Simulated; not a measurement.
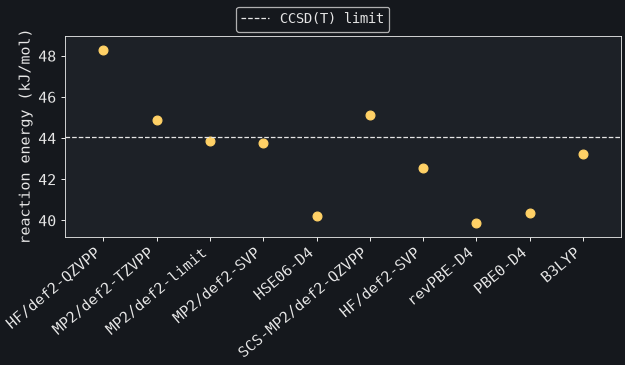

Electronic reaction energy of C₂H₈FNOSi (CN[SiH](F)OC) + NH₃ (N) → CH₇FN₂Si (CN[SiH](N)F) + CH₄O (CO) (SMILES in brackets) at several levels (functionals in def2-TZVPP unless a basis is named), isolated molecules at PBE0-D4 triple-zeta geometries, minima by their frequencies, no zero-point or thermal terms. The line is frozen-core CCSD(T) at the basis limit (MP2 extrapolated from triple and quadruple zeta, plus CCSD(T) less MP2 in a smaller set). No dispersion term is added to B3LYP. The distance of MP2/def2-TZVPP, MP2/def2-SVP, SCS-MP2/def2-QZVPP and HF/def2-SVP to the limit includes basis error.

**What do zero-point energy and temperature add?**

Zero-point change 1.9 kJ/mol; at 298.15 K and 1 bar the CCSD(T) limit plus thermal terms gives an enthalpy of reaction of 43.3 and a free energy of 42.5 kJ/mol (harmonic PBE0-D4 modes, ideal gas).

**Which level comes closest to the line (CCSD(T) limit), and which misses most?**

Closest MP2/def2-limit (43.9 kJ/mol), against 44.1 kJ/mol; farthest HF/def2-QZVPP (48.3 kJ/mol).

Known limits of this run: one conformer of each flexible molecule.
